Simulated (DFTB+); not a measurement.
# doublet C2H7N+ at 3 levels

We compute a comparison of 3 runs (DFTB2, DFTB2-D4, DFTB3-D3(BJ)) of doublet C2H7N+. 

The calculation is run with DFTB+ 25.1.

8 further runs of the same task are left out: 8 set aside as unsound or not needed.

**1. The structure to begin with**

The species is C2H7N+ (10 atoms), meant as a doublet with charge +1. As SMILES of the parent species, `CCN`. The shape is that of a PBE0-D4/def2-TZVP optimisation. This is one conformer, not always the lowest. That shape belongs to the parent species and isn't relaxed for this state.

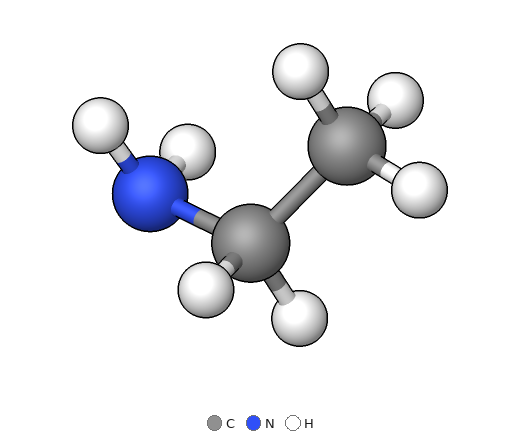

The structure, seen from a chosen angle (carbon grey, nitrogen blue, hydrogen white).

**2. Energy and forces at DFTB2 (run 1)**

File dftb_in.hsd:

```
Geometry = {
  TypeNames = {
    "C" "N" "H"
  }
  TypesAndCoordinates [Angstrom] = {
    1 -0.786000 0.493000 -0.521100
    1 0.079100 -0.652700 -0.018000
    2 1.196800 -0.274900 0.831400
    3 -1.603400 0.130900 -1.151600
    3 -0.194800 1.198600 -1.112400
    3 -1.227000 1.045500 0.313900
    3 0.480900 -1.211500 -0.869300
    3 -0.539300 -1.362800 0.540400
    3 0.864200 0.221000 1.650200
    3 1.812700 0.361800 0.339500
  }
}

Hamiltonian = DFTB {
  SCC = Yes
  SlaterKosterFiles = Type2FileNames {
    Prefix = "slakos/"
    Separator = ""
    Suffix = ".spl"
    LowerCaseTypeName = Yes
  }
  MaxAngularMomentum = {
    C = "p"
    N = "p"
    H = "s"
  }
  Charge = 1
  SCCTolerance = 1e-08
  MaxSCCIterations = 300
  Filling = Fermi {
    Temperature [K] = 300
  }
  SpinPolarisation = Colinear {
    UnpairedElectrons = 1
  }
  SpinConstants = {
    ShellResolvedSpin = No
    C = -0.023
    N = -0.026
    H = -0.072
  }
}

Analysis = {
  PrintForces = Yes
}

Options = {
  WriteResultsTag = Yes
}

InputVersion = 25.1
```

The run is started by

```
dftb+ > dftb.out
```

Log:

```text
|  DFTB+ development version (commit: a23bfb2)

Reading input file 'dftb_in.hsd'
Parser version: 14

--------------------------------------------------------------------------------
Reading SK-files:
./slakos/cc.spl
./slakos/cn.spl
./slakos/ch.spl
./slakos/nn.spl
./slakos/nh.spl
./slakos/hh.spl
Done.

Processed input in HSD format written to 'dftb_pin.hsd'

Starting initialization...
--------------------------------------------------------------------------------
WARNING!
-> Dipole printed for a charged system : origin dependent quantity
OpenMP threads:              1
Chosen random seed:          1800945323
Current stacksize:           unlimited
Mode:                        Static calculation
Self consistent charges:     Yes
SCC-tolerance:                 0.100000E-07
Max. scc iterations:                    300
Shell resolved Hubbard:      No
Spin polarisation:           Yes
Nr. of up electrons:            10.000000
Nr. of down electrons:           9.000000
Periodic boundaries:         No
Electronic solver:           Relatively robust
Mixer:                       Broyden mixer
Mixing parameter:                  0.200000
Nr. of chrg. vec. in memory:            300
Max. SCC-cycles:                        300
Electronic temperature:              0.950045E-03 H      0.258520E-01 eV
Initial charges:             Set automatically (system chrg:   0.100E+01)
Included shells:             C:  s, p
                             N:  s, p
                             H:  s
Spin coupling constants:     C   1(s)-1(s):  -0.230000E-01
                             C   1(s)-2(p):  -0.230000E-01
                             C   2(p)-1(s):  -0.230000E-01
                             C   2(p)-2(p):  -0.230000E-01
                             N   1(s)-1(s):  -0.260000E-01
                             N   1(s)-2(p):  -0.260000E-01
                             N   2(p)-1(s):  -0.260000E-01
                             N   2(p)-2(p):  -0.260000E-01
                             H   1(s)-1(s):  -0.720000E-01
Extra options:
                             Mulliken analysis
                             Force calculation
Force type                   original

--------------------------------------------------------------------------------

***  Geometry step: 0

 iSCC Total electronic   Diff electronic      SCC error
    1   -0.82866492E+01    0.00000000E+00    0.59892671E+00
    2   -0.82910619E+01   -0.82866492E+01    0.15668259E+00
    3   -0.82949746E+01   -0.44126984E-02    0.92590771E-01
    4   -0.82962745E+01   -0.39126464E-02    0.40611948E-01
    5   -0.82964378E+01   -0.12999220E-02    0.12622991E-01
    6   -0.82964375E+01   -0.16333360E-03    0.52327486E-02
    7   -0.82964426E+01    0.27462394E-06    0.12785227E-02
    8   -0.82964424E+01   -0.50177585E-05    0.15184160E-02
    9   -0.82964427E+01    0.14800525E-06    0.18850305E-03
   10   -0.82964426E+01   -0.25306101E-06    0.15282113E-03
   11   -0.82964427E+01    0.15125618E-07    0.89210164E-04
   12   -0.82964427E+01   -0.41833843E-08    0.16230635E-05
   13   -0.82964427E+01   -0.46959983E-08    0.15797254E-05
   14   -0.82964427E+01   -0.32856207E-09    0.10265048E-05
   15   -0.82964427E+01    0.22646773E-10    0.27789953E-06
   16   -0.82964427E+01    0.74564355E-10    0.48303189E-07
   17   -0.82964427E+01   -0.57784888E-11    0.42817232E-08

Total Energy:                       -8.0620777781 H         -219.3803 eV
Extrapolated to 0K:                 -8.0620785718 H         -219.3803 eV
Total Mermin free energy:           -8.0620793655 H         -219.3803 eV
Force related energy:               -8.0620793655 H         -219.3803 eV

--------------------------------------------------------------------------------
--------------------------------------------------------------------------------
--------------------------------------------------------------------------------
Missing                                +       0.01 (100.0%)       0.01 (100.0%)
Total                                  =       0.01 (100.0%)       0.01 (100.0%)
--------------------------------------------------------------------------------
```

detailed.out:

```text
Fermi distribution function

Calculation with static geometry

********************************************************************************
 iSCC Total electronic   Diff electronic      SCC error
   17   -0.82964427E+01   -0.57784888E-11    0.42817232E-08
********************************************************************************

 Total charge:     1.00000000

 Atomic gross charges (e)
 Atom           Charge
    1      -0.13849323
    2       0.01175887
    3      -0.01491491
    4       0.14605770
    5       0.11232413
    6       0.11234430
    7       0.13765880
    8       0.13762071
    9       0.24782192
   10       0.24782172

Nr. of electrons (up):     10.00000000
Atom populations (up)
 Atom       Population
    1       2.16657112
    2       2.03905546
    3       2.85101700
    4       0.43069987
    5       0.44170905
    6       0.44170834
    7       0.44565435
    8       0.44564688
    9       0.36896916
   10       0.36896876

l-shell populations (up)
 Atom Sh.   l       Population
[... 90 lines left out ...]
Band energy:                        -6.9645901722 H         -189.5161 eV
[... 7 lines left out ...]
Band energy:                        -6.3153630114 H         -171.8498 eV
[... 5 lines left out ...]
Energy H0:                          -8.4148736843 H         -228.9804 eV
Energy SCC:                          0.1251755539 H            3.4062 eV
Energy SPIN:                        -0.0067445278 H           -0.1835 eV
Total Electronic energy:            -8.2964426582 H         -225.7577 eV
Repulsive energy:                    0.2343648802 H            6.3774 eV
Total energy:                       -8.0620777781 H         -219.3803 eV
Extrapolated to 0:                  -8.0620785718 H         -219.3803 eV
Total Mermin free energy:           -8.0620793655 H         -219.3803 eV
Force related energy:               -8.0620793655 H         -219.3803 eV

Non-constrained calculation

SCC converged

Total Forces
    1     -0.005037905534      0.025278680253     -0.000968123748
    2      0.043228301479     -0.027792823497      0.028327218933
    3     -0.068993503378      0.018242732010     -0.047828506260
[... 6 lines of this table left out ...]
   10      0.029756412506     -0.000197278968     -0.009589591103

Maximal derivative component:        0.689935E-01 au

Warning: dipole moment is not defined absolutely!
Dipole moment:    0.66781960   -0.01991405    0.47142429 au
Dipole moment:    1.69742824   -0.05061646    1.19824113 Debye
```

Wall time 0.06 s (1 thread of Intel Xeon 6975P-C (Granite Rapids), shared host).

(Part 1 of 2 ends here.)
